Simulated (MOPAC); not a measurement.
**Excited-state calculation of C₂H₇FS₂Si (part 1 of 3)**

The run: excited-state calculation of C₂H₇FS₂Si, SMILES CSCS[SiH2]F. Method and program: INDO/S, RHF (MOPAC 23.2.5).

The geometry was optimised with PM6-DH2X.

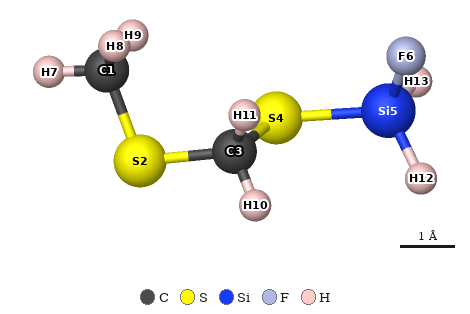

Figure 1. The structure as given in the input (ball-and-stick view, seen at a tilt; atoms are numbered from 1 in the order of the input). Bond lengths as drawn: C–H 1.09 to 1.11 Å, C–S 1.80 to 1.82 Å, F–Si 1.59 Å, H–Si 1.46 Å and S–Si 2.11 Å.

Input (input.mop):
```
WRTCI=20 1SCF MAXCI=300 C.I.=14 CIS INDO AUX(PRECISION=6) T=10M THREADS=1
job C2H7FS2Si

C 0.000000 1 0.000000 1 0.000000 1
S 1.802061 1 0.000000 1 0.000000 1
C 2.227050 1 1.750624 1 0.000000 1
S 1.972596 1 2.352198 1 -1.699502 1
Si 2.552861 1 4.376196 1 -1.834123 1
F 1.665525 1 5.260482 1 -0.859621 1
H -0.332643 1 -1.047211 1 -0.007960 1
H -0.416981 1 0.485098 1 0.888542 1
H -0.410830 1 0.491482 1 -0.891775 1
H 3.289882 1 1.833882 1 0.303249 1
H 1.621034 1 2.327466 1 0.721629 1
H 3.929926 1 4.605166 1 -1.415861 1
H 2.272681 1 4.766271 1 -3.211188 1
```

Machine: 1 thread of Arm Neoverse N1, 16 GiB of memory available, shared host.

Launched with:
```bash
mopac input.mop
```

Output:
```
MOPAC v23.2.5
INDO CALCULATION RESULTS

 *  INDO       - The INDO Hamiltonian to be used
 *  MAXCI =  300 maximum CI states computed
 *  WRTCI =   20 maximum CI states printed
 *  CIS        - C.I. USES 1 ELECTRON EXCITATIONS ONLY
 *  C.I.=14    - 14 M.O.S TO BE USED IN C.I.
 *  1SCF       - DO 1 SCF AND THEN STOP
 *  THREADS=1  - MULTI-THREADING NOT USED
 *  AUX        - OUTPUT AUXILIARY INFORMATION
 *  WARNING: Specified print options may not behave as expected with INDO
WRTCI=20 1SCF MAXCI=300 C.I.=14 CIS INDO AUX(PRECISION=6) T=10M THREADS=1
 job C2H7FS2Si

   ATOM   CHEMICAL          X               Y               Z
  NUMBER   SYMBOL      (ANGSTROMS)     (ANGSTROMS)     (ANGSTROMS)

     1       C          0.00000000  *   0.00000000  *   0.00000000  *
     2       S          1.80206100  *   0.00000000  *   0.00000000  *
     3       C          2.22705000  *   1.75062400  *   0.00000000  *
     4       S          1.97259600  *   2.35219800  *  -1.69950200  *
     5      Si          2.55286100  *   4.37619600  *  -1.83412300  *
     6       F          1.66552500  *   5.26048200  *  -0.85962100  *
     7       H         -0.33264300  *  -1.04721100  *  -0.00796000  *
     8       H         -0.41698100  *   0.48509800  *   0.88854200  *
     9       H         -0.41083000  *   0.49148200  *  -0.89177500  *
    10       H          3.28988200  *   1.83388200  *   0.30324900  *
    11       H          1.62103400  *   2.32746600  *   0.72162900  *
    12       H          3.92992600  *   4.60516600  *  -1.41586100  *
    13       H          2.27268100  *   4.76627100  *  -3.21118800  *

          CARTESIAN COORDINATES

    NO.       ATOM           X           Y           Z

     1         C          0.0000      0.0000      0.0000
     2         S          1.8021      0.0000      0.0000
     3         C          2.2271      1.7506      0.0000
     4         S          1.9726      2.3522     -1.6995
     5        Si          2.5529      4.3762     -1.8341
     6         F          1.6655      5.2605     -0.8596
     7         H         -0.3326     -1.0472     -0.0080
     8         H         -0.4170      0.4851      0.8885
     9         H         -0.4108      0.4915     -0.8918
    10         H          3.2899      1.8339      0.3032
    11         H          1.6210      2.3275      0.7216
    12         H          3.9299      4.6052     -1.4159
    13         H          2.2727      4.7663     -3.2112

           Empirical Formula: C2 H7 S2 Si F  =    13 atoms

      MOLECULAR POINT GROUP   :   C1

      RHF CALCULATION, NO. OF DOUBLY OCCUPIED LEVELS = 19

 Summary of symmetry occupancy in each shell:

 SHELL
    1   19
    v   12
 TOTAL  31

                     MOLECULAR ORBITALS

    ROOT NO.    1           2           3           4           5           6

           -43.17900   -35.00622   -30.86966   -24.22619   -21.15246   -19.86174

  S  C   1   0.00483     0.46324     0.52771     0.12686    -0.13117     0.00930
 PX  C   1   0.00140     0.06171    -0.03737    -0.13399     0.32951    -0.02555
 PY  C   1   0.00127     0.02991    -0.03981    -0.03279    -0.01404    -0.03020
 PZ  C   1  -0.00015    -0.00199     0.00248    -0.01895    -0.02975     0.08539

  S  S   2   0.00798     0.43633     0.04669    -0.35229     0.61550     0.01960
 PX  S   2  -0.00043    -0.10879    -0.20531    -0.06084    -0.06755     0.03628
 PY  S   2   0.00471     0.14905    -0.14252    -0.13438    -0.00602    -0.01837
 PZ  S   2  -0.00032    -0.00693     0.00944    -0.04237    -0.04679     0.12738

  S  C   3   0.02905     0.48724    -0.45787    -0.15472    -0.22704     0.06107
 PX  C   3  -0.00151    -0.04558    -0.05155    -0.00101    -0.10290     0.10395
 PY  C   3   0.01037    -0.05025    -0.05259     0.21542    -0.27492    -0.00160
 PZ  C   3  -0.00567    -0.01771     0.03457    -0.19072    -0.15218     0.30295

  S  S   4   0.04362     0.25030    -0.31012     0.60825     0.20416    -0.37653
 PX  S   4  -0.00244     0.01043    -0.04715     0.05027    -0.01249     0.04879
 PY  S   4   0.02475    -0.05358     0.01171     0.17055     0.00956     0.17749
 PZ  S   4   0.01498     0.13257    -0.13743    -0.01001    -0.11149    -0.12081

  S Si   5   0.26919     0.04253    -0.08806     0.38710     0.21368     0.48205
 PX Si   5  -0.15830     0.00312    -0.00208    -0.00888     0.00413     0.11010
 PY Si   5   0.15469    -0.05615     0.08817    -0.21096    -0.00990     0.14357
 PZ Si   5   0.17517     0.01016    -0.01608    -0.03881    -0.08684    -0.08040

  S  F   6   0.90637    -0.04980     0.05302    -0.12792    -0.06223    -0.20363
 PX  F   6   0.07368    -0.00148    -0.00121     0.02496     0.03246     0.24484
 PY  F   6  -0.07406    -0.00819     0.01907    -0.08986    -0.02493    -0.10116
 PZ  F   6  -0.08072     0.00413    -0.00264    -0.04109    -0.07228    -0.23935

  S  H   7   0.00142     0.19176     0.28007     0.10964    -0.12353     0.03052

  S  H   8   0.00241     0.21560     0.24869     0.07302    -0.17949     0.05763

  S  H   9   0.00274     0.21760     0.24370     0.10004    -0.13532    -0.06008

  S  H  10   0.01287     0.20079    -0.24574    -0.09818    -0.22704     0.16941

  S  H  11   0.01799     0.22782    -0.19979    -0.08097    -0.24987     0.13372

  S  H  12   0.05055     0.01425    -0.03049     0.13578     0.08328     0.30517

  S  H  13   0.04492     0.00428    -0.01487     0.15419     0.14659     0.29690

    ROOT NO.    7           8           9          10          11          12

           -17.66405   -17.54237   -17.21974   -16.80928   -16.35875   -15.88997

  S  C   1   0.00805    -0.01942     0.00588     0.00030    -0.00052    -0.00025
 PX  C   1  -0.06487     0.25106    -0.15008     0.12473    -0.13689     0.05048
 PY  C   1  -0.36046    -0.08524     0.31295     0.05652     0.19452    -0.20376
 PZ  C   1   0.03517     0.23730     0.06909     0.00982     0.49078     0.39405

  S  S   2   0.16137     0.06273    -0.08278    -0.03335     0.05619    -0.05816
 PX  S   2   0.14160    -0.25813     0.13468    -0.15809     0.17372    -0.07671
 PY  S   2  -0.20331    -0.18240     0.24322    -0.02002     0.11666    -0.04937
 PZ  S   2   0.03341     0.19919     0.05182    -0.00704     0.16664     0.04280

  S  C   3  -0.01574    -0.02339     0.00005    -0.00371    -0.06464     0.04007
 PX  C   3   0.45022    -0.22319    -0.05942    -0.16650     0.09469    -0.04518
 PY  C   3  -0.02927     0.24653    -0.21010     0.11053    -0.19560     0.09251
 PZ  C   3   0.02056     0.29688     0.09150    -0.01730    -0.05025    -0.18258

  S  S   4   0.01884     0.01890     0.04074    -0.04388     0.08603     0.08771
 PX  S   4   0.18346    -0.06422    -0.02395     0.04032     0.05943     0.00397
 PY  S   4   0.08993     0.28844     0.00624    -0.04990     0.05059    -0.21564
 PZ  S   4  -0.12690    -0.11612    -0.18005     0.08162    -0.07937     0.15836

  S Si   5  -0.00550    -0.02708     0.07779     0.07355    -0.02758    -0.07526
 PX Si   5   0.10625    -0.13497     0.04441     0.43868     0.00096    -0.00137
 PY Si   5  -0.16973    -0.21943    -0.04258    -0.03051    -0.08759     0.18835
 PZ Si   5  -0.09518    -0.06526    -0.37899     0.06883     0.19438    -0.06989

  S  F   6   0.12423     0.05809     0.12455     0.08727    -0.02414    -0.00620
 PX  F   6  -0.23145    -0.30929    -0.40359     0.26184     0.16933     0.14001
 PY  F   6   0.18969    -0.09787     0.41251     0.34970    -0.30589     0.48489
 PZ  F   6   0.27191     0.11763     0.04154     0.55936     0.21412    -0.40092

  S  H   7   0.29534     0.00100    -0.21085    -0.07270    -0.13135     0.15562

  S  H   8  -0.09007     0.05254     0.20988    -0.00657     0.45312     0.18359

  S  H   9  -0.13949    -0.27243     0.11615    -0.02088    -0.22755    -0.36804

  S  H  10   0.34616    -0.11599    -0.03751    -0.12688     0.02708    -0.05583

  S  H  11  -0.22204     0.34906    -0.00880     0.11420    -0.17488    -0.01713

  S  H  12   0.03640    -0.15125    -0.01608     0.38030     0.02072    -0.03940

  S  H  13   0.01505     0.01000     0.29942    -0.08507    -0.18207     0.04933

    ROOT NO.   13          14          15          16          17          18

           -14.51889   -14.18789   -13.26609   -12.76961   -11.66866   -10.19840

  S  C   1  -0.01588    -0.05842     0.05925     0.06292     0.02364    -0.00582
 PX  C   1  -0.06880    -0.27739     0.23707     0.22653     0.03445    -0.03496
 PY  C   1   0.01784    -0.39132    -0.00577    -0.14806    -0.05981     0.00993
 PZ  C   1  -0.10975     0.01542     0.04619    -0.02156    -0.04917    -0.00970

  S  S   2   0.06685    -0.02005    -0.20968    -0.31155    -0.07815     0.02179
 PX  S   2   0.10502     0.32864    -0.33678    -0.34161    -0.05634     0.03054
 PY  S   2  -0.04112     0.24502     0.13430     0.45521     0.31099    -0.01838
 PZ  S   2   0.10759    -0.00383    -0.06584     0.07704     0.10956    -0.13479

  S  C   3  -0.06692     0.06295     0.06320     0.01957     0.06256     0.00185
 PX  C   3   0.03228    -0.34773     0.15864     0.04707    -0.07412    -0.14338
 PY  C   3  -0.04550    -0.19333    -0.03245    -0.28908    -0.19299     0.04639
 PZ  C   3   0.30579     0.02818    -0.08895     0.16504    -0.16357     0.04939

  S  S   4   0.26028     0.01868    -0.04136     0.15162    -0.24773    -0.01433
 PX  S   4  -0.12628    -0.16023    -0.00306     0.00935     0.24080     0.88695
 PY  S   4   0.13298    -0.07608    -0.13648    -0.10487     0.53154    -0.23202
 PZ  S   4  -0.40263    -0.02244     0.04058    -0.35545     0.33304    -0.22957

  S Si   5  -0.11578     0.02947    -0.00267    -0.02980     0.10819    -0.01543
 PX Si   5  -0.19035    -0.01047    -0.21613     0.14227    -0.15897    -0.04388
 PY Si   5  -0.06678     0.07199     0.12837     0.00485    -0.34297    -0.02540
 PZ Si   5   0.03316    -0.11000    -0.30706     0.15860     0.06596    -0.02197

  S  F   6  -0.00198    -0.00091    -0.00010     0.00167    -0.00242     0.01075
 PX  F   6   0.56687     0.04256     0.27060    -0.13871     0.11741     0.04902
 PY  F   6   0.34413    -0.16725    -0.16510    -0.04403     0.22560    -0.05364
 PZ  F   6   0.00531     0.24016     0.38093    -0.16086    -0.04681    -0.02845

  S  H   7  -0.00553     0.39258    -0.03120     0.10567     0.05825    -0.00301

  S  H   8  -0.05780    -0.08801    -0.01635    -0.12501    -0.07125     0.00833

  S  H   9   0.10306    -0.11241    -0.08299    -0.08881     0.00154     0.00831

  S  H  10   0.05611    -0.28737     0.14872     0.07450    -0.09298    -0.13395

  S  H  11   0.09887     0.13657    -0.12135    -0.06072    -0.12537     0.14647

  S  H  12  -0.24800    -0.01752    -0.30068     0.18792    -0.14992    -0.10245

  S  H  13  -0.07672     0.14385     0.39973    -0.22139    -0.08307     0.02306

    ROOT NO.   19          20          21          22          23          24

            -9.84093     0.49786     2.41780     3.23081     3.46536     3.81974

  S  C   1  -0.00329    -0.00905     0.08065     0.40931     0.49246    -0.05224
 PX  C   1  -0.00971    -0.00061     0.06131     0.15558     0.14613    -0.00942
 PY  C   1   0.00829    -0.00078     0.01849     0.02095     0.01152     0.00063
 PZ  C   1  -0.13264     0.00456     0.00689    -0.00293     0.00346    -0.00094

  S  S   2   0.00887    -0.00711    -0.14647    -0.15203    -0.07645    -0.00848
 PX  S   2   0.00862    -0.00203     0.02590     0.27056     0.35081    -0.04104
 PY  S   2  -0.04811    -0.02916    -0.35484    -0.15991     0.08271    -0.05091
 PZ  S   2   0.92231     0.03893     0.01094    -0.02328     0.01755    -0.01159

  S  C   3  -0.00002     0.04727     0.61342     0.06787    -0.17401     0.09715
 PX  C   3  -0.01279    -0.00153    -0.07138    -0.03689    -0.00769    -0.00794
 PY  C   3   0.04264     0.04178    -0.07064    -0.15665     0.05285    -0.03752
 PZ  C   3  -0.12051    -0.06362    -0.18257     0.10016    -0.04093     0.03563

  S  S   4   0.06692    -0.17135    -0.16746     0.14984    -0.07858     0.05335
 PX  S   4   0.11959    -0.13447    -0.08613     0.10157    -0.07073     0.00066
 PY  S   4  -0.16902    -0.37359     0.02701     0.26660    -0.24054     0.14814
 PZ  S   4   0.08210    -0.10117    -0.38240     0.10647     0.00851    -0.03222

  S Si   5  -0.04775     0.64345    -0.08278     0.06646    -0.02951    -0.00664
 PX Si   5   0.02793    -0.01497    -0.09069     0.14702    -0.05506     0.63192
 PY Si   5   0.11369    -0.11806    -0.16360     0.43518    -0.33857     0.07738
 PZ Si   5  -0.04212     0.01824     0.01690    -0.28859     0.29988     0.37641

  S  F   6   0.00351    -0.09229     0.02229    -0.00287    -0.00510     0.02586
 PX  F   6  -0.00983    -0.08509     0.03354    -0.01657    -0.00108    -0.03097
 PY  F   6  -0.05333     0.10587    -0.00874    -0.04561     0.04348    -0.03937
 PZ  F   6   0.01564     0.09550    -0.02836     0.03320    -0.02465    -0.07263

  S  H   7  -0.00615     0.00562    -0.04480    -0.18346    -0.21553     0.02149

  S  H   8  -0.11564     0.00286    -0.02579    -0.19548    -0.25531     0.03077

  S  H   9   0.12681     0.00285    -0.02077    -0.19478    -0.25235     0.03012

  S  H  10  -0.03725    -0.01227    -0.28214    -0.03509     0.08707    -0.06255

  S  H  11  -0.05338    -0.01457    -0.29539    -0.02787     0.11568    -0.07593

  S  H  12   0.00305    -0.41469     0.14322    -0.12427     0.02370    -0.52254

  S  H  13   0.06192    -0.39396     0.06301    -0.31662     0.29695     0.33787

    ROOT NO.   25          26          27          28          29          30

             5.46109     5.87086     6.59804     6.72057     6.99063     7.03865

  S  C   1  -0.03082     0.17023     0.03069    -0.03947    -0.00424     0.02133
 PX  C   1   0.03932    -0.37745    -0.10749     0.15971     0.03016    -0.16924
 PY  C   1   0.00742    -0.12871    -0.14852    -0.17125    -0.16480     0.62175
 PZ  C   1  -0.00514     0.00523    -0.06407     0.03054     0.67961     0.17564

  S  S   2  -0.04171     0.22161    -0.00542    -0.06522    -0.00662     0.03007
 PX  S   2  -0.00397    -0.15789    -0.10171     0.05724     0.02130    -0.11803
 PY  S   2  -0.09510     0.37494    -0.08524    -0.06345     0.00565    -0.04431
 PZ  S   2  -0.00910    -0.00331    -0.00470     0.01099    -0.03054    -0.00594

  S  C   3   0.04397     0.08924     0.10500    -0.05607     0.00601     0.01279
 PX  C   3   0.01167     0.25368     0.31662     0.48525    -0.05487     0.23072
 PY  C   3  -0.12631     0.46992    -0.15685    -0.26848     0.01773    -0.08516
 PZ  C   3   0.12803    -0.10380     0.55548    -0.36178     0.07572     0.00637

  S  S   4   0.07499    -0.02888     0.10448    -0.03326     0.00829     0.01170
 PX  S   4   0.07884    -0.01382     0.01261    -0.02953     0.00879    -0.00509
 PY  S   4   0.05083     0.14027    -0.23712     0.06485    -0.01931    -0.01770
 PZ  S   4   0.06164    -0.19478     0.39037    -0.09559     0.03671     0.03939

  S Si   5   0.12511     0.00075     0.01047    -0.00570     0.00149     0.00069
 PX Si   5  -0.41742    -0.02070     0.00302     0.01871    -0.00265     0.00351
 PY Si   5   0.42325     0.19635    -0.22019     0.03135    -0.01380    -0.01915
 PZ Si   5   0.53962     0.02331    -0.04284     0.00315    -0.00123    -0.00366

  S  F   6  -0.23735    -0.03594     0.03776    -0.00214     0.00163     0.00358
 PX  F   6  -0.24233    -0.04164     0.04470    -0.00324     0.00209     0.00416
 PY  F   6   0.24101     0.02571    -0.02582     0.00019    -0.00080    -0.00255
 PZ  F   6   0.25948     0.04542    -0.04505     0.00101    -0.00185    -0.00459
```

Timing: the MOPAC run behind this (13 atoms in its input) took 0.04 s on one thread of Arm Neoverse N1. The machine was shared, so the time is rough.
